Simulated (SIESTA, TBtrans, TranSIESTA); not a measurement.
# Green-function transport: 3 layers of MgO(001) between Au(100) leads, part 5 of 5

Aim: the current through 3 layers of MgO(001) between Au(100) leads as the bias grows, with the potential solved under bias. The current runs along the third cell vector; the first and last atoms are layers of the leads.

SIESTA 5.4.2, TranSIESTA 5.4.2 and TBtrans 5.4.2; PBE, numerical atomic orbitals (DZP), PseudoDojo norm-conserving files converted to PSML; Green functions with half-infinite leads (the session's first sound run).

So far, transmission at the Fermi level: step 4 (transmission at zero bias, case first run) 0.00749; step 6 (bias -0.3 V) 0.00751; step 8 (bias -0.6 V) 0.00758; step 11 (bias -0.9 V) 0.00770.

## (14) Self-consistent junction, 0 V: weight = 0.2 and history = 6

This step: PBE, numerical atomic orbitals (DZP), PseudoDojo norm-conserving files converted to PSML; open system by non-equilibrium Green functions (TranSIESTA 5.4.2).

Changed here: weight 0.2, history 6. The mixing changes the road to self-consistency and should leave the result alone.

DEV.fdf

```
SystemLabel DEV
NumberOfAtoms 19
NumberOfSpecies 3
%block ChemicalSpeciesLabel
  1 79 Au
  2 8 O
  3 12 Mg
%endblock ChemicalSpeciesLabel
LatticeConstant 1.0 Ang
%block LatticeVectors
  2.948635 0.000000 0.000000
  0.000000 2.948635 0.000000
  0.000000 0.000000 34.460000
%endblock LatticeVectors
AtomicCoordinatesFormat Ang
%block AtomicCoordinatesAndAtomicSpecies
  0.000000 0.000000 1.042500 1
  1.474318 1.474318 3.127500 1
  0.000000 0.000000 5.212500 1
  1.474318 1.474318 7.297500 1
  0.000000 0.000000 9.382500 1
  1.474318 1.474318 11.467500 1
  1.474318 1.474318 14.067500 2
  0.000000 0.000000 14.067500 3
  0.000000 0.000000 16.187500 2
  1.474318 1.474318 16.187500 3
  1.474318 1.474318 18.307500 2
  0.000000 0.000000 18.307500 3
  1.474318 1.474318 20.907500 1
  0.000000 0.000000 22.992500 1
  1.474318 1.474318 25.077500 1
  0.000000 0.000000 27.162500 1
  1.474318 1.474318 29.247500 1
  0.000000 0.000000 31.332500 1
  1.474318 1.474318 33.417500 1
%endblock AtomicCoordinatesAndAtomicSpecies
XC.Functional GGA
XC.Authors PBE
PAO.BasisSize DZP
PAO.EnergyShift 0.01 Ry
PAO.SplitNorm 0.15
Mesh.Cutoff 300 Ry
ElectronicTemperature 300 K
Spin non-polarized
MaxSCFIterations 200
SCF.MustConverge true
SCF.DM.Tolerance 0.002
SCF.H.Tolerance 0.03 eV
TS.SCF.DM.Tolerance 0.0001
TS.SCF.H.Tolerance 2.205e-04 Ry
SCF.Mixer.Method Pulay
SCF.Mixer.Weight 0.2
SCF.Mixer.History 6
WriteMullikenPop 1
%block kgrid.MonkhorstPack
  10 0 0 0.0
  0 10 0 0.0
  0 0 2 0.0
%endblock kgrid.MonkhorstPack
%block TS.Elecs
  Left
  Right
%endblock TS.Elecs
%block TS.Elec.Left
  HS ELEC.TSHS
  DM-init bulk
  chemical-potential Left
  semi-inf-direction -A3
  electrode-position 1
  bulk true
  Eta 0.0001 eV
  Out-of-core true
  tbt.Out-of-core false
%endblock TS.Elec.Left
%block TS.Elec.Right
  HS ELEC.TSHS
  DM-init bulk
  chemical-potential Right
  semi-inf-direction +A3
  electrode-position end -1
  bulk true
  Eta 0.0001 eV
  Out-of-core true
  tbt.Out-of-core false
%endblock TS.Elec.Right
%block TS.ChemPots
  Left
  Right
%endblock TS.ChemPots
%block TS.ChemPot.Left
  mu V/2
  contour.eq
    begin
      C-Left
      T-Left
    end
%endblock TS.ChemPot.Left
%block TS.Contour.C-Left
  part circle
  from -130.0 eV + V/2 to -10 kT + V/2
  points 40
  method g-legendre
%endblock TS.Contour.C-Left
%block TS.Contour.T-Left
  part tail
  from prev to inf
  points 10
  method g-fermi
%endblock TS.Contour.T-Left
%block TS.ChemPot.Right
  mu -V/2
  contour.eq
    begin
      C-Right
      T-Right
    end
%endblock TS.ChemPot.Right
%block TS.Contour.C-Right
  part circle
  from -130.0 eV - V/2 to -10 kT - V/2
  points 40
  method g-legendre
%endblock TS.Contour.C-Right
%block TS.Contour.T-Right
  part tail
  from prev to inf
  points 10
  method g-fermi
%endblock TS.Contour.T-Right
TS.Elecs.Neglect.Principal true
TS.Contours.Eq.Pole 2.5 eV
%block TS.Contours.nEq
  neq
%endblock TS.Contours.nEq
%block TS.Contour.nEq.neq
  part line
  from -|V|/2 - 5 kT to |V|/2 + 5 kT
  delta 0.02 eV
  method mid-rule
%endblock TS.Contour.nEq.neq
Diag.ParallelOverK true
SaveElectrostaticPotential true
DM.UseSaveDM true
SolutionMethod transiesta
TS.Voltage 0 eV
TS.SCF.dQ.Converge false
TS.Contours.nEq.Eta 0.005 eV
```

Started as:

```sh
OMP_NUM_THREADS=1 mpirun -n 8 siesta DEV.fdf > main.v0.scf0.out
```

Output:

```text
[...]
initatomlists: Number of atoms, orbitals, and projectors:     19   313   388
siesta: k-grid: Number of k-points = 116
ts: Voltage                                         =    0.0000 Volts
Attempting to read DM, EDM from TSDE file... Failed...
Attempting to read DM from file... Failed...
InitMesh: MESH = 32 x 32 x 360 = 368640
[...]
iscf     Eharris(eV)        E_KS(eV)     FreeEng(eV)     dDmax    Ef(eV) dHmax(eV)
[...]
ts-scf:   10   -68385.672478   -68385.683495   -68385.683495  0.000367 -2.226103  0.016641
[...]
ts-scf:   12   -68385.691736   -68385.687879   -68385.687879  0.000098 -2.226103  0.006958
ts-q:   142.424    75.428     0.578    75.428     0.572  0.192E-02
ts-scf:   13   -68385.686102   -68385.686992   -68385.686992  0.000038 -2.226103  0.001111
[...]
SCF Convergence by DM+H criterion
max |DM_out - DM_in|         :     0.0000376296
max |H_out - H_in|      (eV) :     0.0011111973
     Q(TS) - Q(dev)          :     0.0019213204
SCF cycle converged after 13 iterations
Total charge                  [Q]  :    295.00192
Excess charge                [dQ]  :  1.92132E-03
siesta:         Total =  -58612.258036
siesta:         Fermi =      -2.226103
Job completed
```

Elapsed: 2.9 min, on 8 MPI ranks of Arm Neoverse N1, shared host; peak memory 1.6 GiB.

This step gave:

```
excess charge of the open region : 0.00192 e
```

The potential energy less E_F, planar mean oscillates, so the rows of the table below give means over windows of 2.11 Å about each position, cut where the curve ends. Its first 14 maxima inside the range that stand out by 2 % of the span (Å: eV): 2.1: -0.973, 4.2: -0.999, 6.2: -0.967, 8.4: -1.12, 10.4: -0.804, 12.8: 1.44, 15.1: -0.542, 17.2: -0.546, 19.6: 1.44, 21.9: -0.822, 24.0: -0.920, 26.1: -0.939, 28.2: -0.978, 30.2: -1.01. Its first 14 minima: 1.1: -25.6, 3.1: -25.4, 5.2: -25.5, 7.3: -25.6, 9.4: -25.6, 11.5: -25.5, 14.0: -18.0, 16.2: -18.8, 18.3: -18.7, 21.0: -25.3, 23.0: -25.6, 25.1: -25.6, 27.1: -25.3, 29.3: -25.5.

Electrostatic, planar mean. Table of potential energy less E_F, planar mean by z; means over each step:

```
z (Å)  potential energy less E_F, planar mean (eV)
 1.05                                        -11.8
 3.17                                        -11.8
 5.28                                        -11.8
 7.39                                        -11.8
 9.50                                        -11.8
11.61                                        -11.4
13.72                                        -6.86
15.83                                        -7.51
17.94                                        -7.47
20.05                                        -7.69
22.16                                        -11.9
24.27                                        -12.1
26.38                                        -12.0
28.49                                        -12.0
30.60                                        -12.1
32.71                                        -12.0
```

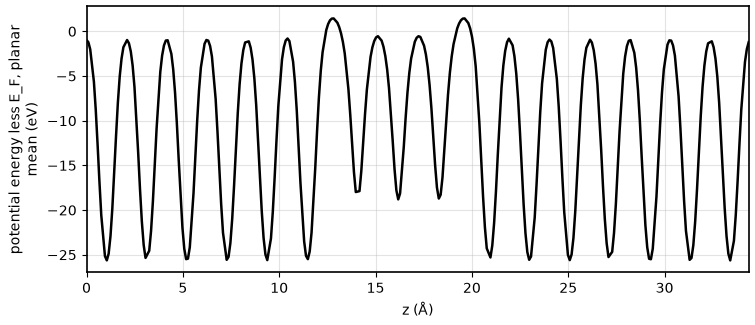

Potential energy less E_F, planar mean, plotted against z.

The open region is not held to a fixed charge; it ends 0.0019 electron over neutrality, which is small.

## (15) Transmission at zero bias: weight = 0.2 and history = 6

This step: PBE, numerical atomic orbitals (DZP), PseudoDojo norm-conserving files converted to PSML; open system by non-equilibrium Green functions (TBtrans 5.4.2).

TBT.fdf

```
TS.Voltage 0 eV
%block TBT.k
  18 0 0 0.0
  0 18 0 0.0
  0 0 1 0.0
%endblock TBT.k
%block TBT.Contour.line
  from -1.02 eV to 1.02 eV
  delta 0.04 eV
  method mid-rule
%endblock TBT.Contour.line
TBT.T.Bulk true
TBT.DOS.Gf true
TBT.T.Eig 0
TBT.Elecs.Eta 0.0001 eV
%include DEV.fdf
```

Started as:

```sh
OMP_NUM_THREADS=1 mpirun -n 8 tbtrans TBT.fdf > main.v0.tbt0.out
```

Output:

```text
[set-up: chosen lines alone; mixer, timer, moment and ruler lines and repeats of a warning are left out throughout]
                           *  WELCOME TO TBtrans  *
reinit: Reading from file TBT.fdf
reinit: System Label: DEV
tbt: Number of transport k-points = 164
tbt: Electronic temperature (reference)             =  300.0000 K
tbt: No applied bias
tbt:           >> Electrodes <<
tbt: >> Left
tbt:   Chemical shift                               =    0.000000 eV
tbt:   Electronic temperature                       =  300.000000 K
[...]
tbt:   Electronic temperature                       =  300.000000 K
tbt:   Electrode self-energy imaginary Eta          =  0.1000E-03 eV
ts:              >> TBtrans contour <<
 Left principal cell is perfect!
 Right principal cell is perfect!
Region (11): [A]-device
  [ 5 -- 15 ]
  [ 1 -- 4 ]
  [ 5 -- 6 ]
  [ 16 -- 19 ]
  [ 14 -- 15 ]
Region (4): [TRI] device region
tbt: [memory] sum of electrode and sparse: 4.651 MB
tbt: Estimated file size of DEV.TBT.nc: 10.092 MB
[...]
Currents (ensure entire Fermi function window):
Left -> Right, V [V] / I [A]:  0.00000     V /  0.00000     A
Left -> Right, V [V] / P [W]:  0.00000     V /  0.00000     W
```

Run time: 1.8 min. Hardware: 8 MPI ranks; peak memory 0.33 GiB.

This step gave:

| Quantity | Value |
| --- | --- |
| transmission at the Fermi level | 0.007487 |
| thermopower | -2.141 μV/K |

One spin. Table of transmission by energy, zero at the Fermi level:

```csv
energy (eV),transmission
-1.000,0.00765
-0.920,0.00749
-0.800,0.00731
-0.720,0.00722
-0.600,0.00712
-0.520,0.00709
-0.400,0.00708
-0.320,0.00708
-0.200,0.00716
-0.120,0.00727
0.000,0.00749
0.120,0.00780
0.200,0.00806
0.320,0.00859
0.400,0.00911
0.480,0.00948
0.600,0.0105
0.720,0.0118
0.800,0.0129
0.880,0.0142
1.000,0.0169
```

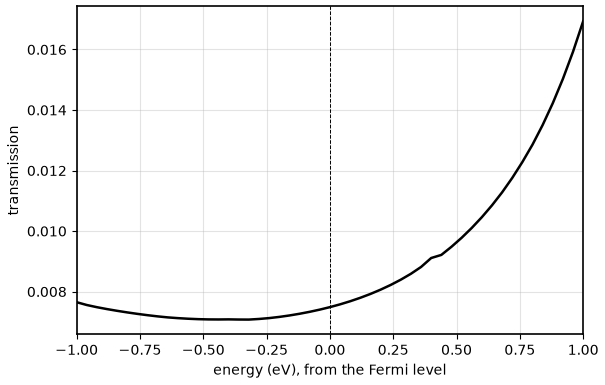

Transmission against energy.

The conductance is 0.00749 G0, within 0.5 % of that of the case first run. The thermopower is negative, since T(E) rises through the Fermi level. By hand: Mott's formula S = −(π²k²T/3e) d ln T/dE has the factor 7.33 µV/K × eV at 300 K; T(−0.05 eV) = 0.007387 and T(+0.05 eV) = 0.007604 give a slope of 0.290 per eV and S ≈ -2.13 µV/K, against -2.14 from the full integral. Per area that is a resistance of 0.150 Ω µm².

## (16) Current against voltage, case weight 0.2, history 6

This step: PBE, numerical atomic orbitals (DZP), PseudoDojo norm-conserving files converted to PSML; open system by non-equilibrium Green functions (SIESTA post-processed).

Current through one cell, both spins against bias:

```csv
bias (V),self-consistent (nA),from the zero-bias transmission (nA)
0.000,0,0
-0.300,-175,-175
-0.600,-357,-353
```

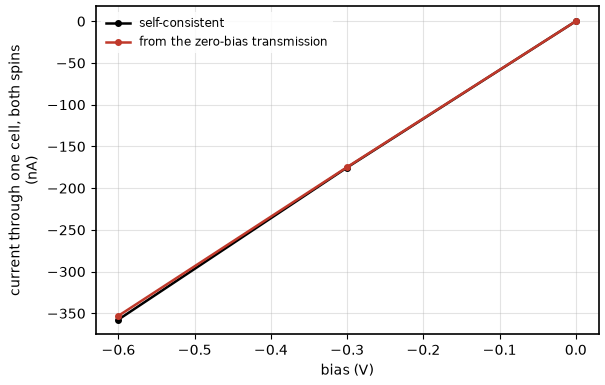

Current through one cell, both spins, plotted against bias.

## (17) Outcome

```
conductance, first run                   : 0.00750 G₀
conductance, weight 0.2, history 6       : 0.00749 G₀
current at -0.9 V, first run             : -0.556 μA
current at -0.6 V, weight 0.2, history 6 : -0.357 μA
```

What this shows: The junction conducts 0.00750 G0 at zero bias and carries -0.556 μA at -0.9 V. In the case first run the junction passes 0.81 % of what the lead's channels allow, which is tunnelling. At -0.9 V the self-consistent current is 1.0 times what the zero-bias transmission gives. At -0.9 V, 99 % of the bias drops between the leads' faces. The geometry stands as built, unrelaxed; at zero bias the first case bears forces up to 0.70 eV/Å on atoms away from the electrode layers. The transverse mesh and the energy step were not refined, so the conductance is not shown to be converged. TranSIESTA warns that the electrodes have fewer than the 20 k-points along the current that it recommends. The barrier is strained to the lead's lattice, with one termination and registry; semilocal functionals give it too small a gap. Spin-orbit coupling is left out. Of the session's 18 records, 5 are not shown: repeated electrode runs and relaxations, cycles of the same form as earlier ones, some side tests of settings, or summaries that rest on unsound runs.

[Logs are printed without paths, hosts, clocks, repeated set-up lines and the standing remarks that a program may print on its own settings, such as how far it seeks lower states.]

[Hosts, paths, dates, database ids (printed as entryN), source tags and the programs' standing remarks are cut or masked in the printed files.]

[The hand estimate by Mott's formula is printed only where it lies within 25 % of the full integral.]
